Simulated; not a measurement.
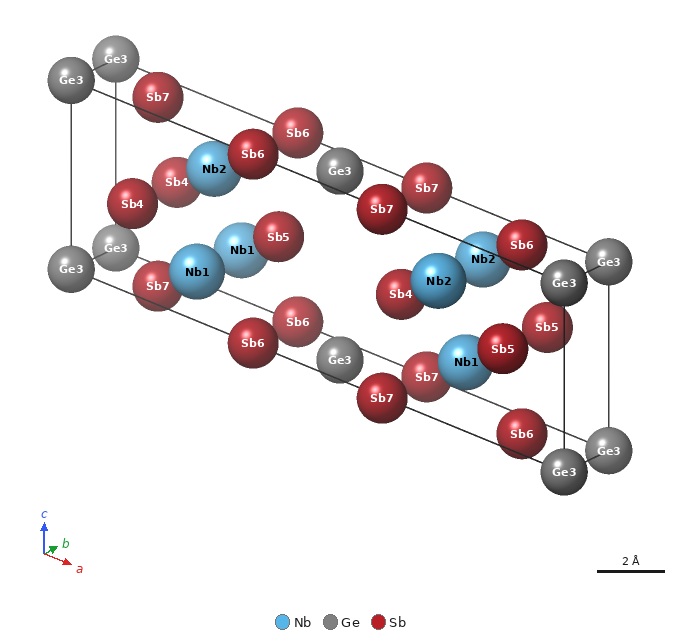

Fig. 1: The structure as given in the input (spheres-only view of the cell 2 times as large as that of the calculation, set on its symmetry axes, seen slightly off an axis; atoms are numbered from 1 in the order of the input). An atom can appear more than once, as a periodic image.

# Run report: Nb₂GeSb₄, single-point calculation

- system: Nb₂GeSb₄ (7 atoms in the cell)
- method: DFT, r2SCAN+rVV10, plane waves, PAW, no spin polarisation

The structure was built on a prototype by a generator; it need not be a known phase. The geometry comes from this level: r2scan-rvv10. Figures and captions count atoms from 1; the log counts them from 0 in places.

**Input file**
```yaml
crystal:
  lattice:
    - [8.258079805, -1.8757199826, 1.1660129583]
    - [8.258079805, 1.8757199826, 1.1660129583]
    - [-2.5312423273, 0.0, 5.1902464737]
  atoms:
    - { symbol: Nb, position: [0.2551041472, 0.2551041472, 0.2615374743] }
    - { symbol: Nb, position: [0.7448958528, 0.7448958528, 0.7384625257] }
    - { symbol: Ge, position: [0.0, 0.0, 0.0] }
    - { symbol: Sb, position: [0.1244650789, 0.1244650789, 0.4810549074] }
    - { symbol: Sb, position: [0.8755349211, 0.8755349211, 0.5189450926] }
    - { symbol: Sb, position: [0.3691825755, 0.3691825755, 0.0054480063] }
    - { symbol: Sb, position: [0.6308174245, 0.6308174245, 0.9945519937] }
kpoints:
  mp_grid: { grid: [8, 8, 6] }
  band_path:
    path:
      - [0.0, 0.0, 0.0]
      - [-0.2639746715, 0.2639746715, 0.0]
      - [-0.7360253285, -0.2639746715, 0.0]
      - [-0.5, -0.5, 0.0]
      - [-0.5, -0.5, 0.5]
      - [-0.7484731835, -0.2515268165, 0.5]
      - [-0.2515268165, 0.2515268165, 0.5]
      - [0.0, 0.0, 0.5]
      - [-0.5, 0.0, 0.5]
    npoints: 1
hamiltonian:
  xc: r2scan
  dispersion: rvv10
scf:
  occupations: { method: fermi_dirac, width: 0.03 }
  n_extra_bands: 5
output:
  forces: true
  stress: true
  eigenvalues: true
```

Launched with:
```bash
dft run input.yaml --threads 4 --pin off --max-ram 4608MiB --backend cpu --events-out ev --progress --plain --runs-dir out
```

**The program's output**
```
basis.fft_grid_basis auto: the FFT boxes are laid along the combinations [[1, -1, 0], [0, 1, 0], [0, 0, 1]] of the cell's own vectors, 3.751, 8.548 and 5.775 Å long. The dense box has 32×72×48 points. Along the cell's own vectors, as sized, it would have 72×72×48, 2.25 times as many. Of the 4 symmetry operations that the crystal satisfies within crystal.symmetry.tolerance (time reversal apart; of a slab, those that keep its plane) the dense box along the cell's own vectors carries 4, and the one as laid loses 2 of those. basis.fft_grid_basis: typed keeps the cell's own vectors: state it where this run's energies or levels are differenced outside the engine with another run's, or held beside a run that keeps those vectors.
scf.n_extra_bands = 5 over 50 filled bands (N_el = 100.0): the run solves 55 bands
Engine: dft, aarch64-unknown-linux-gnu
Pseudopotentials: kind: paw
Pseudopotential: Nb, paw, valence charge 13, recommended cutoff 500 eV (meta_gga), Nb.paw
Pseudopotential: Ge, paw, valence charge 14, recommended cutoff 500 eV (meta_gga), Ge.paw
Pseudopotential: Sb, paw, valence charge 15, recommended cutoff 500 eV (meta_gga), Sb.paw
Functional definition: r2SCAN+rVV10
  parameter k0 = 0.174
  parameter k1 = 0.065
  parameter a1 = 4.9479
  exchange = r2scan_x(k0 = k0, k1 = k1, a1 = a1)
  correlation = r2scan_c + rvv10(11.95, 0.0093)
Crystal: 7 atoms, lattice volume = 171.864 Å³
Basis set: ecut = 500 eV, 4367 PW (Γ), FFT grids on a1−a2, a2, a3, exchange–correlation on 128×288×192 points (64 copies of the dense FFT grid, shifted against one another)
Bands: 55, of which v1, the nominal top of the filled ones, is band 50 counted from 1 (49 counted from 0)
Symmetry: 4 space group operations
Space group: C2/m (ITA 12), of the structure as read, at distance tolerance 5.6e-5 Å
k-points: 114 of 384
Non-local potential: Nb, projectors of the file, l = 0: 3, l = 1: 2, l = 2: 2, l = 3: 1
Non-local potential: Ge, projectors of the file, l = 0: 2, l = 1: 2, l = 2: 3, l = 3: 1
Non-local potential: Sb, projectors of the file, l = 0: 2, l = 1: 2, l = 2: 2, l = 3: 2
PAW form: soft (Blöchl's): semilocal exchange-correlation on the pseudo side does not see the compensation charge
rVV10 density: all electrons in the spheres
PAW frozen core: Nb, regenerated for the run's functional (the file was generated under x = pbe(κ = 0.804, μ = 0.2195149727645171), c = pbe(β = 0.06672455060314922))
PAW frozen core: Ge, regenerated for the run's functional (the file was generated under x = pbe(κ = 0.804, μ = 0.2195149727645171), c = pbe(β = 0.06672455060314922))
PAW frozen core: Sb, regenerated for the run's functional (the file was generated under x = pbe(κ = 0.804, μ = 0.2195149727645171), c = pbe(β = 0.06672455060314922))
PAW one-centre angular grid: Nb, 590 points (default); XC on 160 Gauss nodes
PAW one-centre angular grid: Ge, 590 points (default); XC on 160 Gauss nodes
PAW one-centre angular grid: Sb, 590 points (default); XC on 160 Gauss nodes
Initial density: superposition of atomic densities (neutral atoms: chi_scale 0, normalization atom), corrected by the library's trained network
Initial wavefunctions: pseudopotential atomic-orbital guess
Functional: x = r2scan, c = r2scan + rvv10(b = 11.95, C = 0.0093); τ floored in thin density (d = 2e-4 eV/Å³)
SCF iter   1: F=—  HF=-39414.304804 eV  |F-HF|=—  |Δ(HF+E_count)|=         —  Δρ=8.76e-3  dr2=1.82e-1  dr2_τ=2.92e-2  ethr=1.77e-3  ⟨swp⟩=6.3  Hψ=23345  notcnv=0
preconditioner: auto → LDOS  [metal: Δε(μ)=0.012 eV  Ē_g=5.864 eV  σ=0.030 eV  W_gap=0.10  n_scr=44 (ndim 8)  ℏωp=16.5 eV  f_vac=0.030  D(μ)=2.85/eV (n_scr^D=16)  β→1.0]
SCF iter   2: F=—  HF=-39414.350224 eV  |F-HF|=—  |Δ(HF+E_count)|=   4.54e-2  Δρ=4.89e-3  dr2=9.44e-2  dr2_τ=1.13e-2  ethr=1.82e-4  ⟨swp⟩=3.0  Hψ=14274  notcnv=0
SCF iter   3: F=—  HF=-39414.336280 eV  |F-HF|=—  |Δ(HF+E_count)|=   1.39e-2  Δρ=1.35e-3  dr2=7.32e-3  dr2_τ=2.72e-4  ethr=9.44e-5  ⟨swp⟩=3.0  Hψ=9598  notcnv=0
SCF iter   4: F=—  HF=-39414.336099 eV  |F-HF|=—  |Δ(HF+E_count)|=   1.81e-4  Δρ=4.73e-4  dr2=5.76e-4  dr2_τ=1.91e-5  ethr=7.32e-6  ⟨swp⟩=2.0  Hψ=8786  notcnv=0
SCF iter   5: F=—  HF=-39414.336046 eV  |F-HF|=—  |Δ(HF+E_count)|=   5.32e-5  Δρ=1.21e-4  dr2=5.53e-5  dr2_τ=1.89e-6  ethr=5.76e-7  ⟨swp⟩=2.0  Hψ=11211  notcnv=0
SCF iter   6: F=—  HF=-39414.336073 eV  |F-HF|=—  |Δ(HF+E_count)|=   2.73e-5  Δρ=3.66e-5  dr2=1.75e-6  dr2_τ=9.84e-8  ethr=5.53e-8  ⟨swp⟩=3.0  Hψ=12483  notcnv=0
SCF iter   7: F=—  HF=-39414.336075 eV  |F-HF|=—  |Δ(HF+E_count)|=   1.90e-6  Δρ=1.15e-5  dr2=2.18e-7  dr2_τ=1.08e-8  ethr=1.75e-9  ⟨swp⟩=2.0  Hψ=11228  notcnv=0
SCF iter   8: F=-39414.336075 eV  HF=-39414.336075 eV  |F-HF|=2.34e-8  |Δ(HF+E_count)|=   1.44e-7  Δρ=3.86e-6  dr2=2.17e-8  dr2_τ=1.27e-9  ethr=1.00e-10  ⟨swp⟩=6.6  Hψ=25057  notcnv=0
SCF 1 converged in 8 iterations: F = -39414.336075 eV  dr2 = 2.17e-8
  greatest PAW one-centre occupation: 1.000 electrons in one spin orbital (limit 2), on the Nb atom at site 1 (counted from 0), in its partial waves of l = 0
```

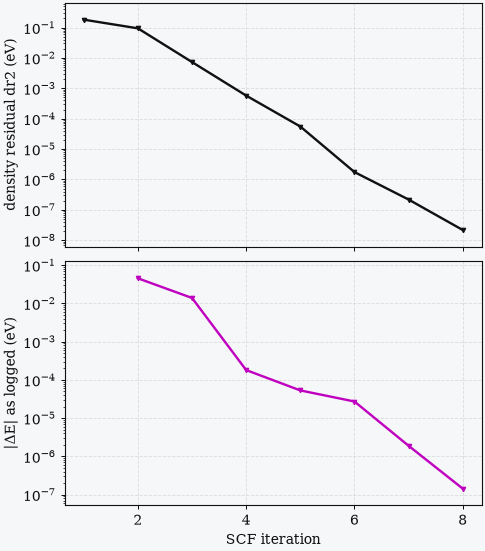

Fig. 2: Convergence of the self-consistent field: density residual dr2 and size of the energy change against the SCF iteration. The residual falls at every step.

```
NSCF: frozen V_eff on 9 k-points
SCF converged after 8 iterations
Free energy (F): -39414.336075 eV
Harris-Foulkes:  -39414.336075 eV  (|F-HF|=2.34e-8)
Internal energy: -39414.327755 eV  (E = F + TS)
E sigma→0 (E₀):  -39414.331915 eV
Entropy (-TS):   -0.008320 eV (-1.189 meV/atom)
Fermi energy:    11.869679 eV
--- Per-component energies (eV) ---
  E_band       = -1022.709167
  E_kinetic    = 1723.058149
  E_local      = -10589.450151  (includes V_loc(G=0)·N_el)
  E_nonlocal   = 2112.141417
  E_hartree    = 4594.423075
  E_xc         = -905.131716
  E_vxc        = -949.472621  (∫ρ·V_xc dr)
  E_paw        = -26622.805540  (= ΣΔE_a)
  E_vpaw       = -2569.064445  (= ΣTr[D̂ρ^β])
  E_aug_tail   = 0.000046  (compensation charges beyond the density's cutoff)
  E_vtau       = 61.233610  (kinetic-family band-sum trace: ∫τ·v_τ [+ j·A + Jᵃ·Aᵃ] dr)
  E_ewald      = -9727.116555
  E_core_change = 0.553521  (= ΣΔE_core)
  E_smearing   = -0.008320  (= −TS)
  E_closure    = -0.000000  (closes the sum)
  Σ components = -39414.336075   (vs F -39414.336075, Δ=0.00e0)
--- Forces (eV/Å), atoms counted from 1 ---
  atom   1  Nb    -0.01621405    -0.00000000    -0.03168950
  atom   2  Nb     0.01621405     0.00000000     0.03168950
  atom   3  Ge     0.00000000     0.00000000    -0.00000000
  atom   4  Sb    -0.01951566     0.00000000    -0.02088611
  atom   5  Sb     0.01951566    -0.00000000     0.02088611
  atom   6  Sb     0.02434140    -0.00000000    -0.00038138
  atom   7  Sb    -0.02434140     0.00000000     0.00038138
  max |Σ_I F_I| component: 0.00e0 eV/Å
--- Stress (GPa, compression-positive) ---
        0.102276       0.000000       0.068990
        0.000000      -0.332441       0.000000
        0.068990       0.000000       0.302756
  P = ⅓ Tr σ = 0.0242 GPa (0.242 kbar)
--- Band table (eV; the first three rows and the last of 114) ---
  k-point 0: bands = ["-44.9856", "-44.9606", "-20.5210", "-20.4470", "-20.3760", "-20.3601", "-20.3293", "-20.2459", "-17.8307", "-17.8289", "-17.8287", "-17.8225", "-17.8049", "-17.7936", "-17.7888", "-17.7841", "-17.7735", "-17.7712", "-17.5971", "-17.5921", "-17.5760", "-17.5741", "-17.5553", "-17.5453", "-17.5120", "-17.5064", "-17.4979", "-17.4966", "-13.7339", "-13.7290", "-13.7241", "-13.6882", "-13.6836", "-0.8258", "0.7893", "2.7972", "2.8887", "3.8735", "6.1837", "7.3840", "8.3202", "9.0862", "9.2690", "9.6523", "10.2322", "10.4264", "10.8521", "11.3755", "11.5557", "12.0892", "12.4035", "12.5253", "12.9055", "13.3549", "14.3551"]
  k-point 1: bands = ["-44.9841", "-44.9622", "-20.5064", "-20.4415", "-20.3781", "-20.3657", "-20.3291", "-20.2591", "-17.8304", "-17.8287", "-17.8275", "-17.8218", "-17.8049", "-17.7931", "-17.7884", "-17.7840", "-17.7731", "-17.7707", "-17.5976", "-17.5925", "-17.5777", "-17.5753", "-17.5560", "-17.5451", "-17.5121", "-17.5064", "-17.4982", "-17.4969", "-13.7339", "-13.7290", "-13.7242", "-13.6882", "-13.6836", "-0.7096", "0.8350", "2.4075", "2.7554", "3.7739", "6.9829", "7.5537", "8.3721", "8.7711", "9.3828", "9.8717", "10.0017", "10.3078", "11.2099", "11.3302", "11.4407", "11.8736", "12.3541", "12.6725", "12.7689", "13.5515", "14.2004"]
  k-point 2: bands = ["-44.9799", "-44.9663", "-20.4677", "-20.4269", "-20.3885", "-20.3805", "-20.3277", "-20.2897", "-17.8298", "-17.8286", "-17.8247", "-17.8203", "-17.8049", "-17.7922", "-17.7872", "-17.7837", "-17.7722", "-17.7696", "-17.5985", "-17.5934", "-17.5809", "-17.5778", "-17.5574", "-17.5449", "-17.5123", "-17.5063", "-17.4989", "-17.4975", "-13.7339", "-13.7290", "-13.7242", "-13.6881", "-13.6836", "-0.4064", "0.9471", "1.8413", "2.1147", "4.0709", "7.6289", "7.9756", "8.5423", "9.0994", "9.5020", "9.7052", "10.2571", "10.4182", "11.1376", "11.1961", "11.5566", "11.6232", "11.8553", "12.4476", "12.7286", "13.7098", "14.0402"]
  k-point 113: bands = ["-44.9762", "-44.9701", "-20.4271", "-20.4132", "-20.4131", "-20.3944", "-20.3243", "-20.3095", "-17.8301", "-17.8280", "-17.8232", "-17.8199", "-17.8048", "-17.7922", "-17.7880", "-17.7822", "-17.7745", "-17.7662", "-17.5987", "-17.5942", "-17.5826", "-17.5790", "-17.5576", "-17.5455", "-17.5118", "-17.5068", "-17.5007", "-17.4959", "-13.7339", "-13.7290", "-13.7242", "-13.6881", "-13.6836", "-0.1563", "0.9481", "1.6089", "1.7495", "4.2722", "7.2390", "8.2340", "9.0428", "9.7542", "9.8764", "9.9627", "10.2560", "10.3543", "10.4570", "11.3543", "11.4154", "11.9120", "11.9628", "12.4162", "12.6501", "12.8530", "13.6273"]
```

**Key numbers**

| quantity | value |
| --- | --- |
| outcome | converged |
| space group (tolerance 0.01 Å) | C2/m (12) |
| electrons treated | 100 |
| free energy | −39414.3361 eV |
| Fermi energy | 11.870 eV |
| band gap | none (metallic) |
| pressure | 0.02 GPa |
| largest force (length of the vector) | 0.036 eV/Å |
| hardware | 4 threads of Arm Neoverse V2, 112 GiB of memory available, shared host |
| wall time | 52 s (CPU time 3.3 min) |
| peak memory | 1.7 GiB |
